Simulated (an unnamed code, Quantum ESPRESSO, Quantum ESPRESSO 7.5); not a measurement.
# Charging Y2COS MXene, 1 layer

Wanted: the capacitance of Y2COS MXene, 1 layer by the effective screening medium.

Program: Quantum ESPRESSO 7.5. Level of theory: plane-wave DFT, PBE, GBRV ultrasoft pseudopotentials (geometry by the unnamed code with PAW datasets; geometry under PBE). Results are calculated unless marked as measured.

### 1. The structure

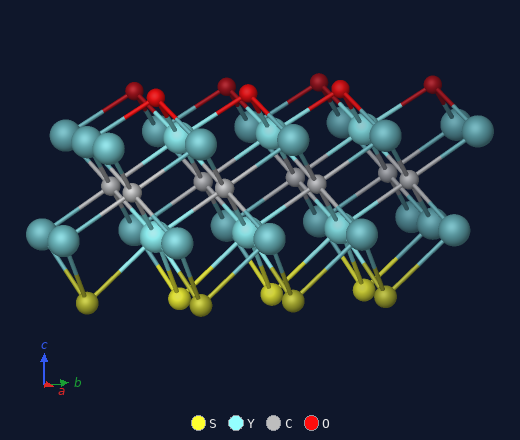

The cell as given, from the side, with the c axis up (sulfur yellow, yttrium teal, carbon light grey, oxygen red). 1×3×1 cells are drawn. Some periodic images of atoms are drawn too.

The cell holds 5 atoms: 1 S, 2 Y, 1 C and 1 O. Its edges and angles: a = 3.478 Å, b = 3.478 Å, c = 21.897 Å, α = 90.0°, β = 90.0°, γ = 120.0°. It derives from Y2COS. Vacuum lies along c.

### 2. Geometry from the unnamed code

A relaxation in the unnamed code fixes the structure of this slab for the runs on it.

input.yaml reads:

```yaml
crystal:
  lattice:
    - [3.47776, 0.0, 0.0]
    - [-1.73888, 3.0118285083, 0.0]
    - [0.0, 0.0, 21.8972203095]
  atoms:
    - { symbol: S, position: [0.3333333333, 0.6666666667, 0.3653431754] }
    - { symbol: "Y", position: [0.6666666667, 0.3333333333, 0.451823211] }
    - { symbol: C, position: [0.0, 0.0, 0.514490135] }
    - { symbol: "Y", position: [0.3333333333, 0.6666666667, 0.577157059] }
    - { symbol: O, position: [0.6666666667, 0.3333333333, 0.6346568246] }
kpoints:
  mp_grid: { grid: [12, 12, 1] }
hamiltonian:
  xc: pbe
scf:
  occupations: { method: fermi_dirac, width: 0.05 }
  convergence: { dr2_threshold: 1.0e-08 }
efield:
  axis: 3
  dipole_correction: true
  ramp_position: 0.97
  ramp_width: 0.04
relax:
  f_tol: 0.01
  cell: { fix: [c, alpha, beta] }
output:
  write_potential: true
  write_density: true
  volumetric_format: npy
```

Run with:

```sh
$ dft run input.yaml --threads 4 --pin off --max-ram 8192MiB --backend cpu --events-out ev --progress --plain --runs-dir out
```

Numbers of over 12 decimals in the logs are rounded to 6 here.

Output:

```text
Warning: relax.cell: scf.convergence.dr2_threshold = 1e-8 eV is looser than the 5e-10 eV advised for a relaxation that steers and ends on the stress (1e-10 eV for each atom of the cell: 5). What an SCF threshold leaves in a stress goes as its square root, and in the free energy as the threshold itself, and one threshold admits the most on a small cell: [figures from the program's tests cut] Set scf.convergence.dr2_threshold to 5e-10 eV or tighter. The threshold is an SCF's pass mark: one that does not reach it within its budget of iterations ends unconverged, or closes short of it on a stop that the run arms, and scf.convergence.dr2_threshold's page says what that costs each kind of run
Engine: dft, aarch64-unknown-linux-gnu
Pseudopotentials: kind: paw
Pseudopotential: S, paw, valence charge 6, recommended cutoff 420 eV (normal), S.paw
Pseudopotential: Y, paw, valence charge 11, recommended cutoff 420 eV (normal), Y.paw
Pseudopotential: C, paw, valence charge 4, recommended cutoff 420 eV (normal), C.paw
Pseudopotential: O, paw, valence charge 6, recommended cutoff 420 eV (normal), O.paw
Functional definition: PBE
  parameter kappa = 0.804
  parameter beta = 0.066725
  exchange = pbe_x(kappa = kappa, mu = beta*pi^2/3)
  correlation = pbe_c(beta = beta)
Crystal: 5 atoms, lattice volume = 229.361 Å³
Basis set: ecut = 420 eV, 4495 PW (Γ), exchange–correlation on 48×48×300 points (8 copies of the dense FFT grid, shifted against one another)
Bands: 24, of which v1, the nominal top of the filled ones, is band 19 counted from 1 (18 counted from 0)
Symmetry: 6 space group operations
Space group: P3m1 (ITA 156), of the structure as read, at distance tolerance 6.1e-5 Å
k-points: 19 of 144 (time reversal used)
Non-local potential: S, projectors of the file, l = 0: 2, l = 1: 2, l = 2: 2
Non-local potential: Y, projectors of the file, l = 0: 3, l = 1: 2, l = 2: 2, l = 3: 1
Non-local potential: C, projectors of the file, l = 0: 2, l = 1: 2, l = 2: 1
Non-local potential: O, projectors of the file, l = 0: 2, l = 1: 2, l = 2: 1
PAW form: soft (Blöchl's): semilocal exchange-correlation on the pseudo side does not see the compensation charge
PAW one-centre angular grid: S, 110 points (default); XC on 64 Gauss nodes
PAW one-centre angular grid: Y, 590 points (default); XC on 64 Gauss nodes
PAW one-centre angular grid: C, 110 points (default); XC on 64 Gauss nodes
PAW one-centre angular grid: O, 110 points (default); XC on 64 Gauss nodes
Initial density: superposition of atomic densities (neutral atoms: chi_scale 0, normalization atom), corrected by the library's trained network
Initial wavefunctions: pseudopotential atomic-orbital guess
Functional: x = pbe(κ = 0.804, μ = 0.219515), c = pbe(β = 0.066725)
SCF iter   1: F=—  HF=-9420.137727 eV  |F-HF|=—  |Δ(HF+E_count)|=         —  Δρ=2.26e-2  dr2=1.46e1  ethr=1.77e-3  p=-0.016 e·Å  D=-1.28e-2 V/Å  ΔV_dip=0.28 eV  dr2_dipole=5.25e0  V_vac-E_F(+/−)=7.99/7.71 eV  ⟨swp⟩=8.7  Hψ=2622  notcnv=0
efield: sawtooth ramp at fractional position 0.9700 (set: `efield.ramp_position`, or a place that a band, a saddle search or an elastic batch's reference lends), width 0.0400; the density the first Hamiltonian is built on has a dipole p = -0.016 e·Å; the dipole correction subtracts the counter field D = -1.28e-2 V/Å, which shifts the + side's vacuum level by +0.28 eV against the − side's; the planar-averaged density in the ramp window peaks in size at 1.1e-5 e/Å³
preconditioner: auto → LDOS  [metal: Δε(μ)=0.027 eV  Ē_g=13.697 eV  σ=0.050 eV  W_gap=0.13  n_scr=14 (ndim 8)  ℏωp=14.3 eV  f_vac=0.595  D(μ)=4.61/eV (n_scr^D=12)  β→1.0]
SCF iter   2: F=—  HF=-9419.864174 eV  |F-HF|=—  |Δ(HF+E_count)|=   2.74e-1  Δρ=1.41e-2  dr2=7.26e-1  ethr=1.77e-3  p=-0.050 e·Å  D=-3.95e-2 V/Å  ΔV_dip=0.86 eV  dr2_dipole=4.64e-2  V_vac-E_F(+/−)=8.30/7.44 eV  ⟨swp⟩=3.0  Hψ=932  notcnv=0
SCF iter   3: F=—  HF=-9419.770321 eV  |F-HF|=—  |Δ(HF+E_count)|=   9.39e-2  Δρ=5.59e-3  dr2=1.56e-1  ethr=1.77e-3  p=-0.059 e·Å  D=-4.62e-2 V/Å  ΔV_dip=1.01 eV  dr2_dipole=5.26e-2  V_vac-E_F(+/−)=8.27/7.26 eV  ⟨swp⟩=1.4  Hψ=473  notcnv=0
SCF iter   4: F=—  HF=-9419.754326 eV  |F-HF|=—  |Δ(HF+E_count)|=   1.60e-2  Δρ=1.40e-3  dr2=1.03e-2  ethr=4.10e-4  p=-0.075 e·Å  D=-5.89e-2 V/Å  ΔV_dip=1.29 eV  dr2_dipole=2.09e-3  V_vac-E_F(+/−)=8.34/7.05 eV  ⟨swp⟩=2.0  Hψ=789  notcnv=0
SCF iter   5: F=—  HF=-9419.751958 eV  |F-HF|=—  |Δ(HF+E_count)|=   2.37e-3  Δρ=4.57e-4  dr2=1.07e-3  ethr=2.72e-5  p=-0.081 e·Å  D=-6.39e-2 V/Å  ΔV_dip=1.40 eV  dr2_dipole=2.52e-5  V_vac-E_F(+/−)=8.35/6.95 eV  ⟨swp⟩=2.0  Hψ=677  notcnv=0
SCF iter   6: F=—  HF=-9419.751958 eV  |F-HF|=—  |Δ(HF+E_count)|=   5.43e-7  Δρ=1.84e-4  dr2=1.58e-4  ethr=2.82e-6  p=-0.082 e·Å  D=-6.49e-2 V/Å  ΔV_dip=1.42 eV  dr2_dipole=9.48e-7  V_vac-E_F(+/−)=8.35/6.93 eV  ⟨swp⟩=2.3  Hψ=621  notcnv=0
SCF iter   7: F=—  HF=-9419.751975 eV  |F-HF|=—  |Δ(HF+E_count)|=   1.71e-5  Δρ=5.29e-5  dr2=2.04e-5  ethr=4.15e-7  p=-0.083 e·Å  D=-6.57e-2 V/Å  ΔV_dip=1.44 eV  dr2_dipole=4.23e-8  V_vac-E_F(+/−)=8.35/6.91 eV  ⟨swp⟩=2.1  Hψ=690  notcnv=0
SCF iter   8: F=—  HF=-9419.751959 eV  |F-HF|=—  |Δ(HF+E_count)|=   1.54e-5  Δρ=2.77e-5  dr2=4.80e-6  ethr=5.38e-8  p=-0.083 e·Å  D=-6.58e-2 V/Å  ΔV_dip=1.44 eV  dr2_dipole=7.11e-7  V_vac-E_F(+/−)=8.35/6.91 eV  ⟨swp⟩=1.7  Hψ=565  notcnv=0
SCF iter   9: F=—  HF=-9419.751993 eV  |F-HF|=—  |Δ(HF+E_count)|=   3.39e-5  Δρ=1.36e-5  dr2=1.41e-6  ethr=1.26e-8  p=-0.083 e·Å  D=-6.58e-2 V/Å  ΔV_dip=1.44 eV  dr2_dipole=1.14e-7  V_vac-E_F(+/−)=8.35/6.91 eV  ⟨swp⟩=1.1  Hψ=475  notcnv=0
SCF iter  10: F=—  HF=-9419.751993 eV  |F-HF|=—  |Δ(HF+E_count)|=   9.49e-8  Δρ=2.18e-6  dr2=3.02e-8  ethr=3.70e-9  p=-0.083 e·Å  D=-6.58e-2 V/Å  ΔV_dip=1.44 eV  dr2_dipole=8.41e-11  V_vac-E_F(+/−)=8.35/6.91 eV  ⟨swp⟩=1.6  Hψ=515  notcnv=0
SCF iter  11: F=-9419.751993 eV  HF=-9419.751993 eV  |F-HF|=1.86e-9  |Δ(HF+E_count)|=   4.23e-8  Δρ=7.01e-7  dr2=3.51e-9  ethr=2.63e-11  p=-0.083 e·Å  D=-6.58e-2 V/Å  ΔV_dip=1.44 eV  dr2_dipole=4.42e-10  V_vac-E_F(+/−)=8.35/6.91 eV  ⟨swp⟩=10.0  Hψ=3363  notcnv=0
SCF 1 converged in 11 iterations: F = -9419.751993 eV  dr2 = 3.51e-9
  greatest PAW one-centre occupation: 0.993 electrons in one spin orbital (limit 2), on the Y atom at site 3 (counted from 0), in its partial waves of l = 0
[...]
relax step   6: F+E_penalty+E_count = -9421.41749903 eV  Δ(F+E_penalty+E_count) = -1.744e-3 eV  max|allowed force component| = 1.771e-2 eV/Å  Δτ_max = 0.0159 Å  P = -0.040 GPa  Ω = 249.812 Å³  energy of the carried Pulay correction = -8.872e-3 eV  fix = [c, alpha, beta]  reactions: c -0.071 GPa  (9 SCF iters, accepted)
relax step   7: F+E_penalty+E_count = -9421.41760165 eV  Δ(F+E_penalty+E_count) = -1.026e-4 eV  max|allowed force component| = 5.353e-3 eV/Å  Δτ_max = 0.0017 Å  P = -0.016 GPa  Ω = 249.671 Å³  energy of the carried Pulay correction = -8.813e-3 eV  fix = [c, alpha, beta]  reactions: c -0.051 GPa  (7 SCF iters, accepted)
relax step   8: F+E_penalty+E_count = -9421.43266200 eV  Δ(F+E_penalty+E_count) = -1.506e-2 eV  max|allowed force component| = 4.602e-3 eV/Å  Δτ_max = 0.0000 Å  P = +0.073 GPa  Ω = 249.671 Å³  fix = [c, alpha, beta]  reactions: c -0.002 GPa  stress off target by 1.10e-1 GPa on what of the cell is left free  SCF on the basis re-selected at this cell (its energy is not comparable with the rows above)  (6 SCF iters)
relax step   9: F+E_penalty+E_count = -9421.43248875 eV  Δ(F+E_penalty+E_count) = +1.732e-4 eV  max|allowed force component| = 1.112e-2 eV/Å  Δτ_max = 0.0113 Å  P = +0.020 GPa  Ω = 250.694 Å³  energy of the carried Pulay correction = -4.227e-4 eV  fix = [c, alpha, beta]  reactions: c +0.045 GPa  (8 SCF iters, accepted)
relax step  10: F+E_penalty+E_count = -9421.43260159 eV  Δ(F+E_penalty+E_count) = -1.128e-4 eV  max|allowed force component| = 4.310e-3 eV/Å  Δτ_max = 0.0049 Å  P = -0.005 GPa  Ω = 250.558 Å³  energy of the carried Pulay correction = -3.657e-4 eV  fix = [c, alpha, beta]  reactions: c -0.006 GPa  (8 SCF iters, accepted)
iter 1 solved again at ethr=3.51e-7 eV; its pass at ethr=3.10e-3 eV (dr2=1.33e-4 eV) is discarded
SCF iter   1: F=—  HF=-9421.432729 eV  |F-HF|=—  |Δ(HF+E_count)|=         —  Δρ=2.04e-5  dr2=7.34e-8  ethr=3.51e-7  p=0.105 e·Å  D=7.58e-2 V/Å  ΔV_dip=-1.66 eV  dr2_dipole=4.74e-9  V_vac-E_F(+/−)=5.12/6.78 eV  ⟨swp⟩=4.1  Hψ=3717  notcnv=0
efield: sawtooth ramp at fractional position 0.9700 (set: `efield.ramp_position`, or a place that a band, a saddle search or an elastic batch's reference lends), width 0.0400; the density the first Hamiltonian is built on has a dipole p = 0.105 e·Å; the dipole correction subtracts the counter field D = 7.58e-2 V/Å, which shifts the + side's vacuum level by -1.66 eV against the − side's; the planar-averaged density in the ramp window peaks in size at 1.6e-6 e/Å³
eigensolver tolerance schedule: the retry pair's looser diagonalisation over-reported the residual by 1812.95 of it (diagonalisation noise at 0.26 of the residual, at the tolerance the schedule requests for it); recorded, not acted on — ethr = c·dr2/N_el stays at c = 1.0e-1
preconditioner: auto → LDOS  [metal: Δε(μ)=0.007 eV  Ē_g=8.096 eV  σ=0.050 eV  W_gap=0.04  n_scr=12 (ndim 8)  ℏωp=11.0 eV  f_vac=0.606  D(μ)=4.85/eV (n_scr^D=12)  β→1.0]
SCF iter   2: F=—  HF=-9421.432974 eV  |F-HF|=—  |Δ(HF+E_count)|=   2.45e-4  Δρ=3.38e-6  dr2=1.88e-8  ethr=1.93e-10  p=0.105 e·Å  D=7.58e-2 V/Å  ΔV_dip=-1.66 eV  dr2_dipole=2.89e-10  V_vac-E_F(+/−)=5.12/6.78 eV  ⟨swp⟩=3.1  Hψ=1152  notcnv=0
SCF iter   3: F=-9421.432974 eV  HF=-9421.432974 eV  |F-HF|=4.77e-7  |Δ(HF+E_count)|=   4.70e-7  Δρ=1.35e-6  dr2=4.48e-9  ethr=2.63e-11  p=0.105 e·Å  D=7.58e-2 V/Å  ΔV_dip=-1.66 eV  dr2_dipole=1.00e-10  V_vac-E_F(+/−)=5.12/6.78 eV  ⟨swp⟩=13.7  Hψ=3632  notcnv=0
SCF 11 converged in 3 iterations: F = -9421.432974 eV  dr2 = 4.48e-9
relax step  11: F+E_penalty+E_count = -9421.43297406 eV  Δ(F+E_penalty+E_count) = -3.725e-4 eV  max|allowed force component| = 4.293e-3 eV/Å  Δτ_max = 0.0000 Å  P = -0.004 GPa  Ω = 250.558 Å³  fix = [c, alpha, beta]  reactions: c -0.006 GPa  stress off target by 3.32e-3 GPa on what of the cell is left free  SCF on the basis re-selected at this cell (its energy is not comparable with the rows above)  (3 SCF iters)
basis re-selected at this cell: Δ(F+E_penalty+E_count) = -3.725e-4 eV, ΔP = +0.001 GPa vs the last step (what re-selecting the basis moved, of the pressure what is left beyond the Pulay correction that the steps carried, after the strain that the cell walked since its last selection, with what the two solves' SCF thresholds leave and, on support functions, any second-order correction that the steps lacked; it is no m [...]
WARN: The output density's exchange-correlation potential varies sharply where the density is thin. Do not read a vacuum level from v_tot or v_xc, or from such a field of the output density. On a cell that repeats whose density bears no net charge and no dipole along the vacuum's axis use v_es (v_loc + v_h of the components); under efield.dipole_correction with no amplitude use v_es + v_field, which holds any externa [...]
SCF converged after 3 iterations
Free energy (F): -9421.432974 eV
Harris-Foulkes:  -9421.432974 eV  (|F-HF|=4.77e-7)
Internal energy: -9421.394570 eV  (E = F + TS)
E sigma→0 (E₀):  -9421.413772 eV
Entropy (-TS):   -0.038404 eV (-7.681 meV/atom)
Fermi energy:    -0.891681 eV
Dipole field:    D = 0.075806 V/Å  (p = 0.104966 e·Å, saw-weighted, corrected)
Work function:   Φ+ = 5.1201 eV   Φ− = 6.7801 eV
Levels:          The Fermi level and band energies are counted from a zero that moves with the ramp; work functions are not
--- Per-component energies (eV) ---
  E_band       = -546.895847
  E_kinetic    = 976.722201
  E_local      = -20981.120405  (includes V_loc(G=0)·N_el)
  E_nonlocal   = 203.107865
  E_hartree    = 10023.769496
  E_xc         = -566.057509
  E_vxc        = -639.671474  (∫ρ·V_xc dr)
  E_paw        = -6506.999883  (= ΣΔE_a)
  E_vpaw       = -152.129075  (= ΣTr[D̂ρ^β])
  E_aug_tail   = 0.002433  (compensation charges beyond the density's cutoff)
  E_efield     = 0.003979  (sawtooth field / dipole correction)
  E_vefield    = -1.342870  (∫n·V_field dr)
  E_ewald      = 7429.177254
  E_smearing   = -0.038404  (= −TS)
  E_closure    = -0.000000  (closes the sum)
  Σ components = -9421.432974   (vs F -9421.432974, Δ=0.00e0)
--- Forces (eV/Å), atoms counted from 1 ---
  atom   1  S      0.00000000    -0.00000000     0.00051192
  atom   2  Y      0.00000000     0.00000000     0.00081234
  atom   3  C      0.00000000     0.00000000     0.00259937
  atom   4  Y      0.00000000     0.00000000    -0.00429120
  atom   5  O      0.00000000    -0.00000000     0.00037708
  max |Σ_I F_I| component: 9.50e-6 eV/Å
--- Stress (GPa, compression-positive) ---
       -0.003322       0.000000       0.000000
        0.000000      -0.003322      -0.000000
        0.000000      -0.000000      -0.006190
  P = ⅓ Tr σ = -0.0043 GPa (-0.043 kbar)
--- Band table (eV; the first three rows and the last of 19) ---
  k-point 0: bands = [... 15 lower, -1.7021, -1.7021, -0.9314, 0.0119, 0.0119, 2.9242, 3.1489, 3.2489, ... 1 higher]
  k-point 1: bands = [... 15 lower, -1.9298, -1.6852, -0.7450, -0.3411, -0.1085, 2.9256, 3.1366, 3.3060, ... 1 higher]
  k-point 2: bands = [... 15 lower, -2.1958, -1.6576, -1.1579, -0.5348, -0.3626, 2.6200, 3.3588, 3.4992, ... 1 higher]
  k-point 18: bands = [... 15 lower, -2.6262, -2.3223, -2.0065, -1.5797, -1.2133, 2.9513, 3.9086, 4.0644, ... 1 higher]
--- Relaxed structure (9 steps of the walk, 9 accepted, 2 SCFs on fresh bases) ---
  F+E_penalty+E_count = -9421.43297406 eV   max|allowed force component| = 4.293e-3 eV/Å   (the final SCF, on the basis selected at the relaxed cell)
  cell:  # Å, volume = 250.5577 Å³
    - [3.634914, 0, 0]
    - [-1.817457, 3.147927, 0]
    - [0, 0, 21.8972203095]
  atoms:
    - { symbol: S, position: [0.333333, 0.666667, 0.372807] }
    - { symbol: Y, position: [0.666667, 0.333333, 0.446817] }
    - { symbol: C, position: [-2.2625767645739887e-18, 0, 0.509635] }
    - { symbol: Y, position: [0.333333, 0.666667, 0.591629] }
    - { symbol: O, position: [0.666667, 0.333333, 0.622582] }
```

It took 37 s on 4 threads of Arm Neoverse V1, shared host; peak memory 0.58 GiB.

The steps of the relaxation:

```csv
step,energy less that of the first step (eV),largest force component (eV/Å),pressure (GPa),volume (Å³)
1,0.0000,5.5118,1.96,229.36
2,-1.2306,2.6112,1.22,232.32
3,-1.6190,0.5422,1.38,242.23
4,-1.6612,0.2501,0.08,248.96
5,-1.6638,0.1505,0.08,249.09
6,-1.6655,0.0177,-0.04,249.81
7,-1.6656,0.0054,-0.02,249.67
8*,-1.6807,0.0046,0.07,249.67
9,-1.6805,0.0111,0.02,250.69
10,-1.6806,0.0043,-0.01,250.56
11*,-1.6810,0.0043,0.00,250.56
```

Relaxation steps marked * repeat the geometry before them on a plane-wave basis chosen anew for their cell, so energy and pressure can jump there.

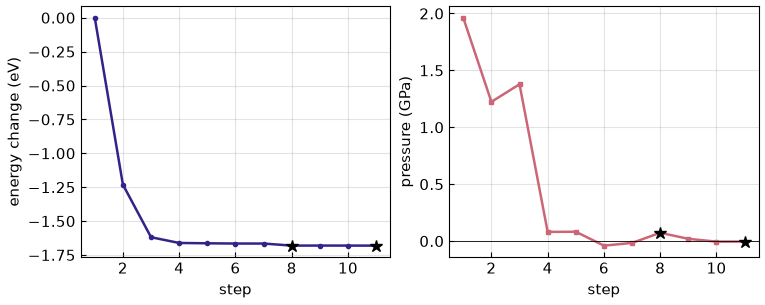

Energy and pressure along the relaxation. Stars mark steps on a basis chosen anew.

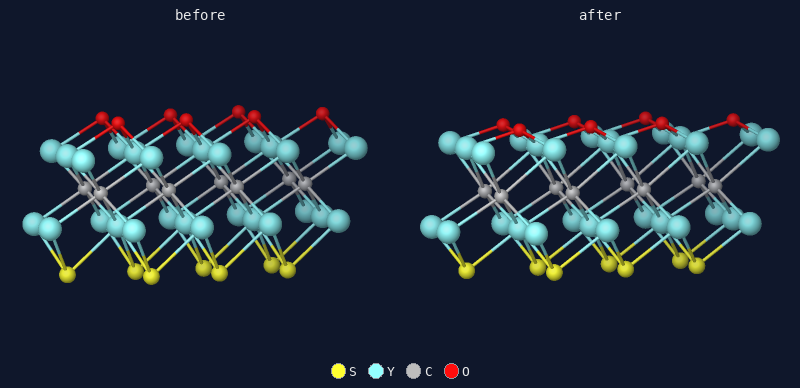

The structure before and after the relaxation, drawn at the same scale.

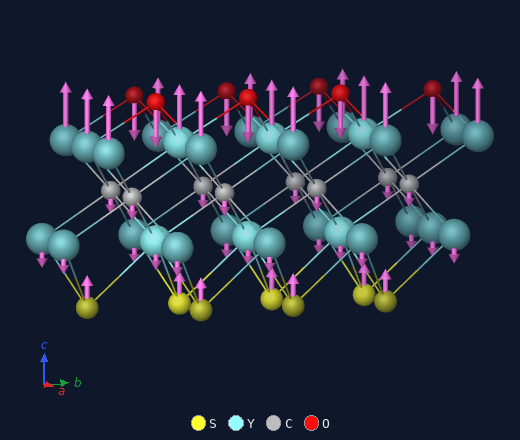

Displacements in the relaxation, exaggerated, measured against the changing cell; the longest in the cell stands for 0.32 Å. 1×3×1 cells are drawn. Some periodic images of atoms are drawn too.

```csv
cell as run,before,after,change
a (Å),3.478,3.635,+4.5 %
b (Å),3.478,3.635,+4.5 %
```

The atoms that moved most (Å, along periodic axes as changes of fractional coordinates times the final cell, across vacuum about the mean position):

```csv
atom,dx,dy,dz,length
Y4,0.000,0.000,0.317,0.317
O5,0.000,0.000,-0.264,0.264
S1,0.000,0.000,0.163,0.163
Y2,0.000,0.000,-0.110,0.110
C3,0.000,0.000,-0.106,0.106
```

Final coordinates:

```cif
data_structure
_symmetry_space_group_name_H-M 'P 1'
_symmetry_Int_Tables_number 1
_cell_length_a 3.6349
_cell_length_b 3.6349
_cell_length_c 21.8972
_cell_angle_alpha 90.000
_cell_angle_beta 90.000
_cell_angle_gamma 120.000
_cell_volume 250.56
loop_
_atom_site_label
_atom_site_type_symbol
_atom_site_fract_x
_atom_site_fract_y
_atom_site_fract_z
_atom_site_occupancy
S1 S 0.33333 0.66667 0.37281 1
Y2 Y 0.66667 0.33333 0.44682 1
C3 C 0.00000 0.00000 0.50964 1
Y4 Y 0.33333 0.66667 0.59163 1
O5 O 0.66667 0.33333 0.62258 1
```

This step gave:

* free energy: -9421.4330 eV
* energy at zero smearing: -9421.4138 eV
* smearing term TS: 0.03840 eV
* Fermi energy: -0.8917 eV
* symmetry operations: 6
* work function of the upper face: 5.120 eV
* work function of the lower face: 6.780 eV
* dipole along the normal: 0.1050 e·Å

(Part 1 of 4 ends here.)

[Logs are printed without paths, hosts, clocks, repeated set-up lines and the standing remarks that a program may print on its own settings, such as how far it seeks lower states.]

[Hosts, paths, dates, database ids (printed as entryN), source tags and the programs' standing remarks are cut or masked in the printed files.]

[Maps of the electrostatic potential energy from the unnamed code leave out the sawtooth potential of an applied field or a dipole correction, so their vacuum need not be flat; planar profiles and work functions include it.]
